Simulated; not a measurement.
**C2H6O: molecular dynamics (part 1 of 3)**

- system: C2H6O (disordered cell, 36 atoms in the cell)
- method: DFT LDA, scalar-relativistic, plane waves, PAW, no spin polarisation

It belongs to a series of runs on one base structure; here: dynamics from the start. Figures and captions count atoms from 1; the log counts them from 0 in places.

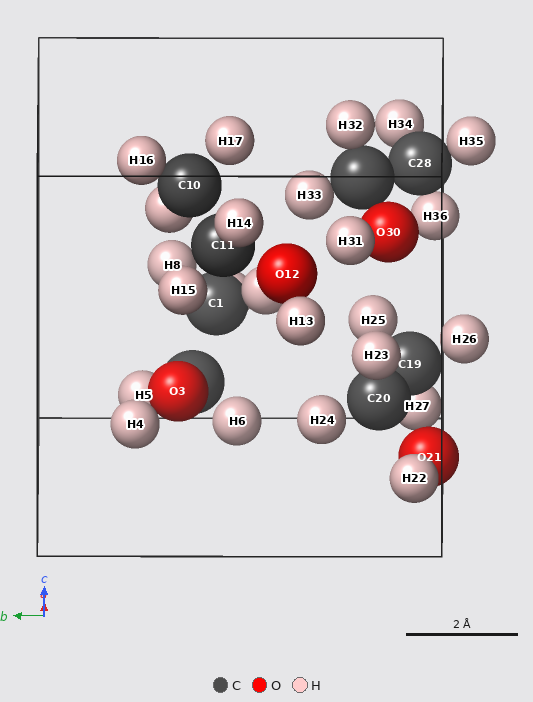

Fig. 1: The input geometry (spheres-only view of the cell of the calculation, seen at an oblique angle; atoms are numbered from 1 in the order of the input).

The input:
```yaml
crystal:
  lattice:
    - [7.293633, 0.0, 0.0]
    - [0.0, 7.293633, 0.0]
    - [0.0, 0.0, 7.293633]
  atoms:
    - { symbol: C, position: [0.87075217, 0.56033558, 0.34938271] }
    - { symbol: C, position: [0.77161306, 0.61905911, 0.17808871] }
    - { symbol: O, position: [0.58722374, 0.65394486, 0.22111375] }
    - { symbol: H, position: [0.54067833, 0.76025557, 0.15173039] }
    - { symbol: H, position: [0.83836297, 0.74283997, 0.12019955] }
    - { symbol: H, position: [0.78218015, 0.50926612, 0.0721115] }
    - { symbol: H, position: [1.01584948, 0.52879831, 0.31988113] }
    - { symbol: H, position: [0.86521801, 0.67009817, 0.45331011] }
    - { symbol: H, position: [0.80436813, 0.43776197, 0.40877078] }
    - { symbol: C, position: [0.3326928, 0.62449134, 0.85532688] }
    - { symbol: C, position: [0.17303176, 0.54116478, 0.75685015] }
    - { symbol: O, position: [0.23357252, 0.38372674, 0.65937931] }
    - { symbol: H, position: [0.14233841, 0.34949408, 0.56835655] }
    - { symbol: H, position: [0.06325944, 0.50197523, 0.85499206] }
    - { symbol: H, position: [0.11271419, 0.64077812, 0.65946119] }
    - { symbol: H, position: [0.28796077, 0.74350192, 0.9372894] }
    - { symbol: H, position: [0.39733484, 0.52562784, 0.94994724] }
    - { symbol: H, position: [0.43649075, 0.674423, 0.7573836] }
    - { symbol: C, position: [0.7074824, 0.08117402, 0.25095341] }
    - { symbol: C, position: [0.51836073, 0.15717887, 0.22793759] }
    - { symbol: O, position: [0.42627602, 0.03401915, 0.10743112] }
    - { symbol: H, position: [0.2979914, 0.06936689, 0.09798333] }
    - { symbol: H, position: [0.45198908, 0.16355608, 0.36519433] }
    - { symbol: H, position: [0.52205987, 0.29889909, 0.17050651] }
    - { symbol: H, position: [0.79291372, 0.17294085, 0.33504914] }
    - { symbol: H, position: [0.69762648, -0.05331885, 0.31957699] }
    - { symbol: H, position: [0.77271526, 0.0630558, 0.11548952] }
    - { symbol: C, position: [0.81602413, 0.05687354, 0.73798069] }
    - { symbol: C, position: [0.66755557, 0.19850528, 0.75479163] }
    - { symbol: O, position: [0.50881764, 0.13379937, 0.66898615] }
    - { symbol: H, position: [0.41120468, 0.2273803, 0.68217281] }
    - { symbol: H, position: [0.64121802, 0.22839142, 0.90313506] }
    - { symbol: H, position: [0.71465253, 0.32999176, 0.69138796] }
    - { symbol: H, position: [0.94719001, 0.10752411, 0.79425932] }
    - { symbol: H, position: [0.77682891, -0.0697175, 0.81172721] }
    - { symbol: H, position: [0.83725672, 0.0201725, 0.5926897] }
basis:
  ecutwfc: 420.0
kpoints:
  mp_grid: { grid: [1, 1, 1] }
hamiltonian:
  xc: lda
scf:
  occupations: { method: fermi_dirac, width: 0.05 }
  lower_state_search: "off"
md:
  timestep: 0.5
  n_steps: 300
  ensemble: nvt_langevin
  temperature: 500.0
  initial_velocities: maxwell_boltzmann
  seed: 432775
  friction: 0.02
```

Hardware: 1 thread of AMD EPYC (Zen 3), 16 GiB of memory available, shared host.

Launched with:
```bash
dft run input.yaml --threads 1 --pin off --max-ram 3072MiB --backend cpu --events-out ev --progress --plain --runs-dir out
```

The program's output:
```
Warning: md: disabling space-group detection — thermal motion breaks the input geometry's symmetry, so no spatial operation reduces the k-mesh or symmetrises the density; time reversal is kept, so that k and −k are solved as one point where they differ and the mesh holds both, and exact exchange and, on two spinor components, a DFT+U term hold to it where the run has them: on two components no moment then forms, and a state that bears one, which a typed moment (crystal.atoms[].spin; refused beside efield: under a hybrid functional) reaches, can lie lower, under hf by electronvolts; crystal.symmetry.detect: false (a key that needs symmetry detection or time reversal refuses this as the deck is read) with time_reversal: false beside it drops time reversal too
Engine: dft, x86_64-unknown-linux-gnu
Pseudopotentials: kind: paw
Pseudopotential: C, paw, valence charge 4, recommended cutoff 420 eV (normal), C.paw
Pseudopotential: O, paw, valence charge 6, recommended cutoff 420 eV (normal), O.paw
Pseudopotential: H, paw, valence charge 1, recommended cutoff 420 eV (normal), H.paw
Functional definition: SPW92
  exchange = slater_x
  correlation = pw_c
Crystal: 36 atoms, lattice volume = 388.000 Å³
Basis set: ecut = 420 eV, 7521 PW (Γ)
Bands: 76, of which v1, the nominal top of the filled ones, is band 40 counted from 1 (39 counted from 0)
Symmetry: 1 space group operations
k-points: 1
Non-local potential: C, projectors of the file, l = 0: 2, l = 1: 2, l = 2: 1
Non-local potential: O, projectors of the file, l = 0: 2, l = 1: 2, l = 2: 1
Non-local potential: H, projectors of the file, l = 0: 2, l = 1: 1
PAW form: soft (Blöchl's): semilocal exchange-correlation on the pseudo side does not see the compensation charge
PAW frozen core: C, regenerated for the run's functional, and the local potential with it (the file was generated under x = pbe(κ = 0.804, μ = 0.2195149727645171), c = pbe(β = 0.06672455060314922))
PAW frozen core: O, regenerated for the run's functional, and the local potential with it (the file was generated under x = pbe(κ = 0.804, μ = 0.2195149727645171), c = pbe(β = 0.06672455060314922))
PAW one-centre angular grid: C, 110 points (default); XC on 64 Gauss nodes
PAW one-centre angular grid: O, 110 points (default); XC on 64 Gauss nodes
PAW one-centre angular grid: H, 110 points (default); XC on 64 Gauss nodes
Initial density: superposition of atomic densities (neutral atoms: chi_scale 0, normalization atom), corrected by the library's trained network
Initial wavefunctions: pseudopotential atomic-orbital guess
Functional: x = slater, c = lda
SCF iter   1: F=—  HF=-4541.013591 eV  |F-HF|=—  |Δ(HF+E_count)|=         —  Δρ=8.79e-3  dr2=2.42e-1  ethr=1.77e-3  ⟨swp⟩=6.0  Hψ=356  notcnv=0  defer=12
preconditioner: auto → Resta (q_TF=auto, 2.097 Å⁻¹)  ε∞=2.2  [insulator: Δε(μ)=4.101 eV  Ē_g=15.646 eV  σ=0.050 eV  W_gap=1.00  n_scr=56 (ndim 8)  ℏωp=16.9 eV  f_vac=0.286  D(μ)=0.00/eV (n_scr^D=0)  ε∞_Penn≈2.2]
SCF iter   2: F=—  HF=-4540.947789 eV  |F-HF|=—  |Δ(HF+E_count)|=   6.58e-2  Δρ=3.58e-3  dr2=4.56e-2  ethr=3.02e-4  ⟨swp⟩=3.0  Hψ=129  notcnv=0  defer=27
SCF iter   3: F=—  HF=-4540.940126 eV  |F-HF|=—  |Δ(HF+E_count)|=   7.66e-3  Δρ=1.37e-3  dr2=7.19e-3  ethr=5.70e-5  ⟨swp⟩=2.0  Hψ=86  notcnv=0  defer=27
SCF iter   4: F=—  HF=-4540.940346 eV  |F-HF|=—  |Δ(HF+E_count)|=   2.20e-4  Δρ=5.03e-4  dr2=1.07e-3  ethr=8.98e-6  ⟨swp⟩=2.0  Hψ=88  notcnv=0  defer=27
SCF iter   5: F=—  HF=-4540.940718 eV  |F-HF|=—  |Δ(HF+E_count)|=   3.72e-4  Δρ=1.63e-4  dr2=1.50e-4  ethr=1.33e-6  ⟨swp⟩=2.0  Hψ=88  notcnv=0  defer=27
SCF iter   6: F=—  HF=-4540.940906 eV  |F-HF|=—  |Δ(HF+E_count)|=   1.88e-4  Δρ=3.77e-5  dr2=8.42e-6  ethr=1.88e-7  ⟨swp⟩=2.0  Hψ=76  notcnv=0  defer=27
SCF iter   7: F=—  HF=-4540.940916 eV  |F-HF|=—  |Δ(HF+E_count)|=   9.98e-6  Δρ=2.66e-5  dr2=2.42e-6  ethr=1.05e-8  ⟨swp⟩=2.0  Hψ=113  notcnv=0  defer=27
SCF iter   8: F=—  HF=-4540.940916 eV  |F-HF|=—  |Δ(HF+E_count)|=   4.55e-7  Δρ=7.49e-6  dr2=2.08e-7  ethr=3.03e-9  ⟨swp⟩=3.0  Hψ=87  notcnv=0  defer=27
SCF iter   9: F=—  HF=-4540.940917 eV  |F-HF|=—  |Δ(HF+E_count)|=   1.96e-7  Δρ=2.91e-6  dr2=3.73e-8  ethr=4.50e-11  ⟨swp⟩=5.0  Hψ=220  notcnv=0
SCF iter  10: F=-4540.940917 eV  HF=-4540.940917 eV  |F-HF|=4.89e-9  |Δ(HF+E_count)|=   2.26e-8  Δρ=8.32e-7  dr2=3.40e-9  ethr=4.50e-11  ⟨swp⟩=5.0  Hψ=193  notcnv=0
SCF 1 converged in 10 iterations: F = -4540.940917 eV  dr2 = 3.40e-9
  greatest PAW one-centre occupation: 0.859 electrons in one spin orbital (limit 2), on the O atom at site 2 (counted from 0), in its partial waves of l = 0
md step     0: t =     0.00 fs  T =   486.1 K  F+E_penalty+E_count = -4540.94091670 eV  E_kin = 2.262050 eV  (10 SCF iters)
Initial density: handed on by an earlier stage of this run
Initial wavefunctions: those handed on with the density
iter 1 solved again at ethr=3.92e-5 eV; its pass at ethr=3.10e-3 eV (dr2=3.14e-2 eV) is discarded
SCF iter   1: F=—  HF=-4540.886767 eV  |F-HF|=—  |Δ(HF+E_count)|=         —  Δρ=3.68e-3  dr2=3.22e-2  ethr=3.92e-5  ⟨swp⟩=3.0  Hψ=344  notcnv=0
preconditioner: auto → Resta (q_TF=auto, 2.097 Å⁻¹)  ε∞=2.2  [insulator: Δε(μ)=4.007 eV  Ē_g=14.591 eV  σ=0.050 eV  W_gap=1.00  n_scr=56 (ndim 8)  ℏωp=16.2 eV  f_vac=0.284  D(μ)=0.00/eV (n_scr^D=0)  ε∞_Penn≈2.2]
SCF iter   2: F=—  HF=-4540.878068 eV  |F-HF|=—  |Δ(HF+E_count)|=   8.70e-3  Δρ=1.55e-3  dr2=3.76e-3  ethr=3.92e-5  ⟨swp⟩=2.0  Hψ=104  notcnv=0
SCF iter   3: F=—  HF=-4540.877326 eV  |F-HF|=—  |Δ(HF+E_count)|=   7.42e-4  Δρ=5.26e-4  dr2=5.09e-4  ethr=4.70e-6  ⟨swp⟩=3.0  Hψ=118  notcnv=0
SCF iter   4: F=—  HF=-4540.877262 eV  |F-HF|=—  |Δ(HF+E_count)|=   6.41e-5  Δρ=1.33e-4  dr2=5.05e-5  ethr=6.37e-7  ⟨swp⟩=2.0  Hψ=113  notcnv=0
SCF iter   5: F=—  HF=-4540.877276 eV  |F-HF|=—  |Δ(HF+E_count)|=   1.39e-5  Δρ=3.57e-5  dr2=6.40e-6  ethr=6.31e-8  ⟨swp⟩=2.0  Hψ=113  notcnv=0
SCF iter   6: F=—  HF=-4540.877265 eV  |F-HF|=—  |Δ(HF+E_count)|=   1.11e-5  Δρ=9.84e-6  dr2=6.26e-7  ethr=8.00e-9  ⟨swp⟩=2.0  Hψ=101  notcnv=0
SCF iter   7: F=—  HF=-4540.877266 eV  |F-HF|=—  |Δ(HF+E_count)|=   5.12e-7  Δρ=8.66e-6  dr2=2.43e-7  ethr=7.83e-10  ⟨swp⟩=2.0  Hψ=116  notcnv=0
SCF iter   8: F=-4540.877266 eV  HF=-4540.877266 eV  |F-HF|=1.02e-8  |Δ(HF+E_count)|=   9.41e-9  Δρ=1.54e-6  dr2=9.37e-9  ethr=4.50e-11  ⟨swp⟩=3.0  Hψ=264  notcnv=0
SCF 2 converged in 8 iterations: F = -4540.877266 eV  dr2 = 9.37e-9
  greatest PAW one-centre occupation: 0.859 electrons in one spin orbital (limit 2), on the O atom at site 20 (counted from 0), in its partial waves of l = 0
md step     1: t =     0.50 fs  T =   485.6 K  F+E_penalty+E_count = -4540.87726568 eV  E_kin = 2.259779 eV  (8 SCF iters)
[... from here on the SCF iterations and repeated set-up lines of each step are left out, up to the last step ...]
md step     2: t =     1.00 fs  T =   450.2 K  F+E_penalty+E_count = -4540.70021099 eV  E_kin = 2.094868 eV  (8 SCF iters)
md step     3: t =     1.50 fs  T =   404.2 K  F+E_penalty+E_count = -4540.45710644 eV  E_kin = 1.881044 eV  (8 SCF iters)
md step     4: t =     2.00 fs  T =   380.6 K  F+E_penalty+E_count = -4540.20632427 eV  E_kin = 1.771159 eV  (8 SCF iters)
md step     5: t =     2.50 fs  T =   325.0 K  F+E_penalty+E_count = -4539.99970335 eV  E_kin = 1.512547 eV  (6 SCF iters)
md step     6: t =     3.00 fs  T =   300.5 K  F+E_penalty+E_count = -4539.87343874 eV  E_kin = 1.398380 eV  (6 SCF iters)
md step     7: t =     3.50 fs  T =   312.9 K  F+E_penalty+E_count = -4539.82916426 eV  E_kin = 1.455852 eV  (6 SCF iters)
md step     8: t =     4.00 fs  T =   313.7 K  F+E_penalty+E_count = -4539.83586551 eV  E_kin = 1.459690 eV  (6 SCF iters)
md step     9: t =     4.50 fs  T =   322.2 K  F+E_penalty+E_count = -4539.85504591 eV  E_kin = 1.499295 eV  (6 SCF iters)
md step    10: t =     5.00 fs  T =   330.3 K  F+E_penalty+E_count = -4539.85659170 eV  E_kin = 1.536858 eV  (8 SCF iters)
md step    11: t =     5.50 fs  T =   324.5 K  F+E_penalty+E_count = -4539.82134789 eV  E_kin = 1.510200 eV  (6 SCF iters)
md step    12: t =     6.00 fs  T =   314.0 K  F+E_penalty+E_count = -4539.73843768 eV  E_kin = 1.461179 eV  (6 SCF iters)
md step    13: t =     6.50 fs  T =   292.5 K  F+E_penalty+E_count = -4539.61598916 eV  E_kin = 1.361148 eV  (6 SCF iters)
md step    14: t =     7.00 fs  T =   270.3 K  F+E_penalty+E_count = -4539.46764326 eV  E_kin = 1.257997 eV  (6 SCF iters)
md step    15: t =     7.50 fs  T =   231.3 K  F+E_penalty+E_count = -4539.32857201 eV  E_kin = 1.076094 eV  (6 SCF iters)
md step    16: t =     8.00 fs  T =   223.7 K  F+E_penalty+E_count = -4539.25095957 eV  E_kin = 1.040901 eV  (6 SCF iters)
md step    17: t =     8.50 fs  T =   221.2 K  F+E_penalty+E_count = -4539.27399013 eV  E_kin = 1.029213 eV  (6 SCF iters)
md step    18: t =     9.00 fs  T =   261.4 K  F+E_penalty+E_count = -4539.41627468 eV  E_kin = 1.216571 eV  (6 SCF iters)
md step    19: t =     9.50 fs  T =   313.7 K  F+E_penalty+E_count = -4539.64546051 eV  E_kin = 1.459779 eV  (6 SCF iters)
md step    20: t =    10.00 fs  T =   350.5 K  F+E_penalty+E_count = -4539.88733104 eV  E_kin = 1.630860 eV  (8 SCF iters)
md step    21: t =    10.50 fs  T =   390.5 K  F+E_penalty+E_count = -4540.07006764 eV  E_kin = 1.816915 eV  (6 SCF iters)
md step    22: t =    11.00 fs  T =   402.2 K  F+E_penalty+E_count = -4540.15861372 eV  E_kin = 1.871420 eV  (6 SCF iters)
md step    23: t =    11.50 fs  T =   395.5 K  F+E_penalty+E_count = -4540.15049920 eV  E_kin = 1.840321 eV  (6 SCF iters)
md step    24: t =    12.00 fs  T =   393.9 K  F+E_penalty+E_count = -4540.07276562 eV  E_kin = 1.832959 eV  (6 SCF iters)
md step    25: t =    12.50 fs  T =   378.2 K  F+E_penalty+E_count = -4539.95508226 eV  E_kin = 1.760070 eV  (5 SCF iters)
md step    26: t =    13.00 fs  T =   363.2 K  F+E_penalty+E_count = -4539.83461142 eV  E_kin = 1.690240 eV  (6 SCF iters)
md step    27: t =    13.50 fs  T =   338.6 K  F+E_penalty+E_count = -4539.76200706 eV  E_kin = 1.575840 eV  (6 SCF iters)
md step    28: t =    14.00 fs  T =   337.3 K  F+E_penalty+E_count = -4539.75662747 eV  E_kin = 1.569567 eV  (6 SCF iters)
md step    29: t =    14.50 fs  T =   356.7 K  F+E_penalty+E_count = -4539.79958142 eV  E_kin = 1.659713 eV  (6 SCF iters)
md step    30: t =    15.00 fs  T =   357.4 K  F+E_penalty+E_count = -4539.86344891 eV  E_kin = 1.662979 eV  (8 SCF iters)
md step    31: t =    15.50 fs  T =   371.3 K  F+E_penalty+E_count = -4539.91148231 eV  E_kin = 1.727874 eV  (6 SCF iters)
md step    32: t =    16.00 fs  T =   395.9 K  F+E_penalty+E_count = -4539.91988638 eV  E_kin = 1.842127 eV  (6 SCF iters)
md step    33: t =    16.50 fs  T =   390.2 K  F+E_penalty+E_count = -4539.88396634 eV  E_kin = 1.815652 eV  (6 SCF iters)
md step    34: t =    17.00 fs  T =   373.9 K  F+E_penalty+E_count = -4539.81905619 eV  E_kin = 1.740000 eV  (6 SCF iters)
md step    35: t =    17.50 fs  T =   347.4 K  F+E_penalty+E_count = -4539.74919809 eV  E_kin = 1.616500 eV  (6 SCF iters)
md step    36: t =    18.00 fs  T =   333.7 K  F+E_penalty+E_count = -4539.68313744 eV  E_kin = 1.552827 eV  (6 SCF iters)
md step    37: t =    18.50 fs  T =   326.5 K  F+E_penalty+E_count = -4539.61947359 eV  E_kin = 1.519437 eV  (6 SCF iters)
md step    38: t =    19.00 fs  T =   332.5 K  F+E_penalty+E_count = -4539.57394751 eV  E_kin = 1.547422 eV  (6 SCF iters)
md step    39: t =    19.50 fs  T =   350.4 K  F+E_penalty+E_count = -4539.56393779 eV  E_kin = 1.630609 eV  (6 SCF iters)
md step    40: t =    20.00 fs  T =   371.5 K  F+E_penalty+E_count = -4539.57785233 eV  E_kin = 1.728775 eV  (8 SCF iters)
md step    41: t =    20.50 fs  T =   363.0 K  F+E_penalty+E_count = -4539.59205881 eV  E_kin = 1.689364 eV  (6 SCF iters)
md step    42: t =    21.00 fs  T =   374.2 K  F+E_penalty+E_count = -4539.58892148 eV  E_kin = 1.741485 eV  (6 SCF iters)
md step    43: t =    21.50 fs  T =   377.0 K  F+E_penalty+E_count = -4539.58542090 eV  E_kin = 1.754302 eV  (6 SCF iters)
md step    44: t =    22.00 fs  T =   378.6 K  F+E_penalty+E_count = -4539.60499650 eV  E_kin = 1.761975 eV  (6 SCF iters)
md step    45: t =    22.50 fs  T =   394.7 K  F+E_penalty+E_count = -4539.64606899 eV  E_kin = 1.836582 eV  (6 SCF iters)
md step    46: t =    23.00 fs  T =   401.0 K  F+E_penalty+E_count = -4539.68872037 eV  E_kin = 1.866003 eV  (6 SCF iters)
md step    47: t =    23.50 fs  T =   409.1 K  F+E_penalty+E_count = -4539.70734564 eV  E_kin = 1.903659 eV  (6 SCF iters)
md step    48: t =    24.00 fs  T =   400.3 K  F+E_penalty+E_count = -4539.67763065 eV  E_kin = 1.862913 eV  (6 SCF iters)
md step    49: t =    24.50 fs  T =   370.0 K  F+E_penalty+E_count = -4539.60504691 eV  E_kin = 1.721516 eV  (6 SCF iters)
md step    50: t =    25.00 fs  T =   349.4 K  F+E_penalty+E_count = -4539.52287030 eV  E_kin = 1.625812 eV  (8 SCF iters)
md step    51: t =    25.50 fs  T =   343.1 K  F+E_penalty+E_count = -4539.46389320 eV  E_kin = 1.596459 eV  (6 SCF iters)
md step    52: t =    26.00 fs  T =   356.4 K  F+E_penalty+E_count = -4539.43118095 eV  E_kin = 1.658639 eV  (6 SCF iters)
md step    53: t =    26.50 fs  T =   364.3 K  F+E_penalty+E_count = -4539.40564809 eV  E_kin = 1.695193 eV  (6 SCF iters)
md step    54: t =    27.00 fs  T =   362.8 K  F+E_penalty+E_count = -4539.38365014 eV  E_kin = 1.688452 eV  (6 SCF iters)
md step    55: t =    27.50 fs  T =   384.5 K  F+E_penalty+E_count = -4539.37317271 eV  E_kin = 1.788987 eV  (6 SCF iters)
md step    56: t =    28.00 fs  T =   380.0 K  F+E_penalty+E_count = -4539.36811447 eV  E_kin = 1.768270 eV  (6 SCF iters)
md step    57: t =    28.50 fs  T =   378.5 K  F+E_penalty+E_count = -4539.35395976 eV  E_kin = 1.761295 eV  (6 SCF iters)
md step    58: t =    29.00 fs  T =   379.9 K  F+E_penalty+E_count = -4539.32496796 eV  E_kin = 1.767698 eV  (6 SCF iters)
md step    59: t =    29.50 fs  T =   362.3 K  F+E_penalty+E_count = -4539.27776556 eV  E_kin = 1.685783 eV  (6 SCF iters)
md step    60: t =    30.00 fs  T =   336.2 K  F+E_penalty+E_count = -4539.22589242 eV  E_kin = 1.564330 eV  (8 SCF iters)
md step    61: t =    30.50 fs  T =   331.7 K  F+E_penalty+E_count = -4539.18339747 eV  E_kin = 1.543633 eV  (6 SCF iters)
md step    62: t =    31.00 fs  T =   357.7 K  F+E_penalty+E_count = -4539.16089644 eV  E_kin = 1.664441 eV  (6 SCF iters)
md step    63: t =    31.50 fs  T =   367.5 K  F+E_penalty+E_count = -4539.17476437 eV  E_kin = 1.710058 eV  (6 SCF iters)
md step    64: t =    32.00 fs  T =   387.3 K  F+E_penalty+E_count = -4539.23102819 eV  E_kin = 1.802468 eV  (6 SCF iters)
md step    65: t =    32.50 fs  T =   402.6 K  F+E_penalty+E_count = -4539.30999488 eV  E_kin = 1.873359 eV  (6 SCF iters)
md step    66: t =    33.00 fs  T =   401.2 K  F+E_penalty+E_count = -4539.37442527 eV  E_kin = 1.866819 eV  (6 SCF iters)
md step    67: t =    33.50 fs  T =   410.2 K  F+E_penalty+E_count = -4539.38962075 eV  E_kin = 1.908933 eV  (6 SCF iters)
md step    68: t =    34.00 fs  T =   418.6 K  F+E_penalty+E_count = -4539.34886698 eV  E_kin = 1.947841 eV  (6 SCF iters)
md step    69: t =    34.50 fs  T =   397.2 K  F+E_penalty+E_count = -4539.28019730 eV  E_kin = 1.848250 eV  (6 SCF iters)
md step    70: t =    35.00 fs  T =   390.7 K  F+E_penalty+E_count = -4539.20616558 eV  E_kin = 1.817908 eV  (8 SCF iters)
md step    71: t =    35.50 fs  T =   370.8 K  F+E_penalty+E_count = -4539.13232361 eV  E_kin = 1.725386 eV  (6 SCF iters)
md step    72: t =    36.00 fs  T =   378.9 K  F+E_penalty+E_count = -4539.09739923 eV  E_kin = 1.762946 eV  (6 SCF iters)
md step    73: t =    36.50 fs  T =   371.6 K  F+E_penalty+E_count = -4539.10280376 eV  E_kin = 1.729348 eV  (6 SCF iters)
automatic band count: iteration 1 solves 46 bands in place of 76: the levels show a gap, and the empty bands left out lie too high to hold charge; the band table lists the bands solved (type scf.n_extra_bands for more)
preconditioner: auto → Resta (q_TF=auto, 2.097 Å⁻¹)  ε∞=2.9  [insulator: Δε(μ)=4.081 eV  Ē_g=11.956 eV  σ=0.050 eV  W_gap=1.00  n_scr=56 (ndim 8)  ℏωp=16.6 eV  f_vac=0.287  D(μ)=0.00/eV (n_scr^D=0)  ε∞_Penn≈2.9]
md step    74: t =    37.00 fs  T =   378.6 K  F+E_penalty+E_count = -4539.11510979 eV  E_kin = 1.761674 eV  (6 SCF iters)
```

The LDA dynamics run behind this (36 atoms in its input) took 5.1 min (wall time) on one thread of AMD EPYC 7R43 (Zen 3). The machine was shared with other jobs. The program was a development build.
